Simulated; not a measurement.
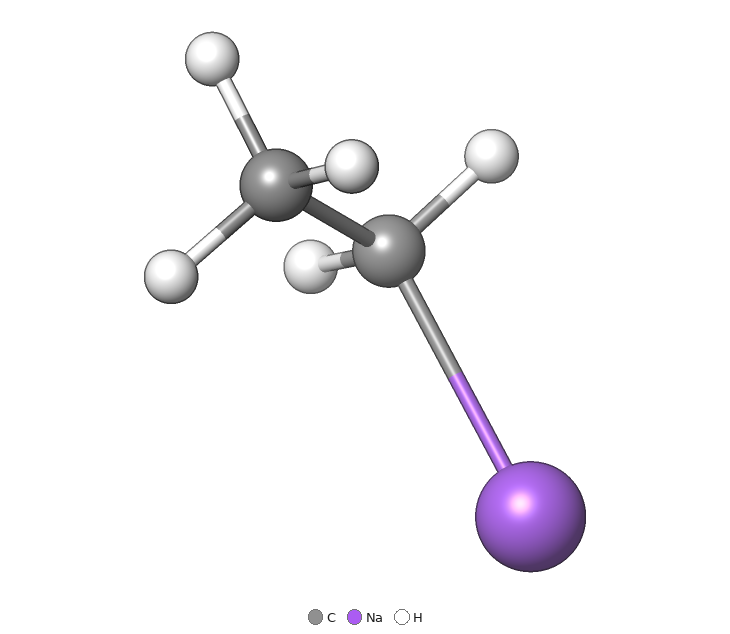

Every bond is drawn as one stick, whatever its order.

The geometry was computed by an optimisation with PBE0-D4/def2-TZVP. No frequency run is at hand to confirm it as a minimum.

Description:

It has 8 atoms: 2 carbon, 5 hydrogen and 1 sodium (C2H5Na). SMILES: `C[CH2][Na]`. The point group is Cs. Coordination: 2 C tetrahedral.

Cost: the PBE0-D4/def2-TZVP relaxation behind this (8 atoms in its input) needed 15 s of wall time on 2 threads of Arm Neoverse V2. The host was shared with other jobs. The program was a development build.
